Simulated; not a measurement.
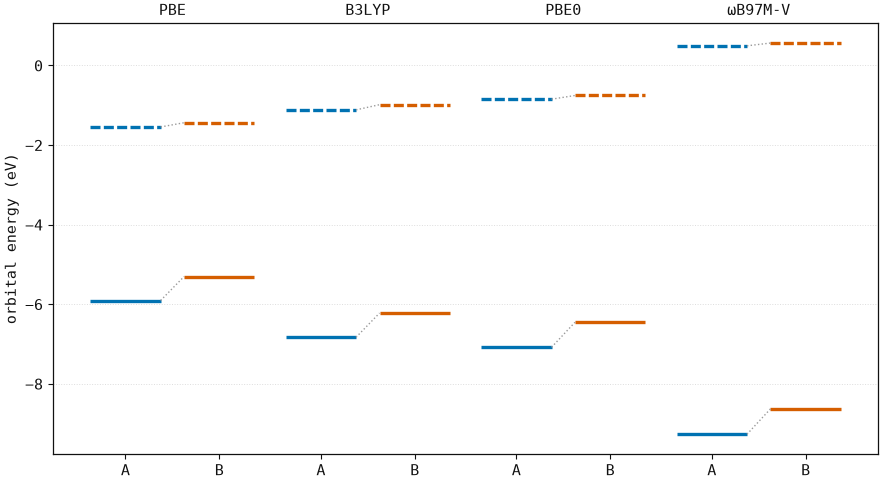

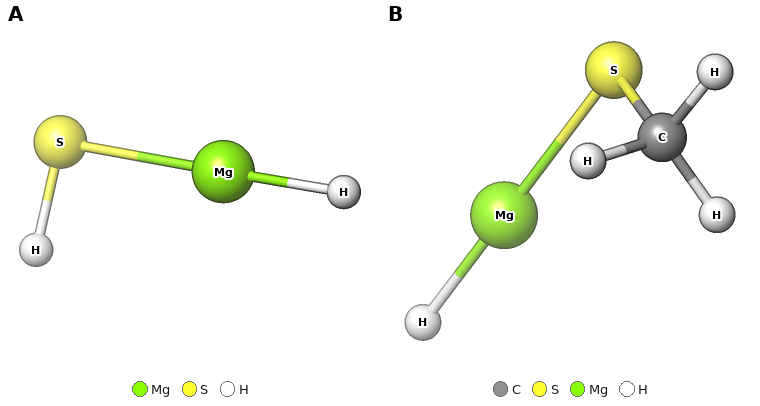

One change: A, MgH₂S (SMILES [MgH][SH]), becomes B, CH₄MgS (SMILES C[S][MgH]). H on S is replaced by CH₃. HOMO (solid) and LUMO (dashed) computed in def2-TZVPP at PBE0-D4/def2-TZVP geometries, both minima by their frequencies, gas phase. Empty levels above zero depend strongly on the basis.

**What does the change do to HOMO and LUMO?**

PBE: the HOMO rises by 0.60 eV, the LUMO rises by 0.11 eV, and the separation goes from 4.36 to 3.87 eV. B3LYP: the HOMO rises by 0.61 eV, the LUMO rises by 0.13 eV, and the separation goes from 5.72 to 5.24 eV. PBE0: the HOMO rises by 0.63 eV, the LUMO rises by 0.09 eV, and the separation goes from 6.24 to 5.70 eV. ωB97M-V: the HOMO rises by 0.64 eV, the LUMO rises by 0.07 eV, and the separation goes from 9.76 to 9.20 eV.

**Do the functionals agree on the effect?**

They agree on the direction for both levels; the HOMO shift lies between 0.60 and 0.64 eV and the LUMO shift between 0.07 and 0.13 eV, while the separations themselves differ by up to 5.4 eV between functionals.
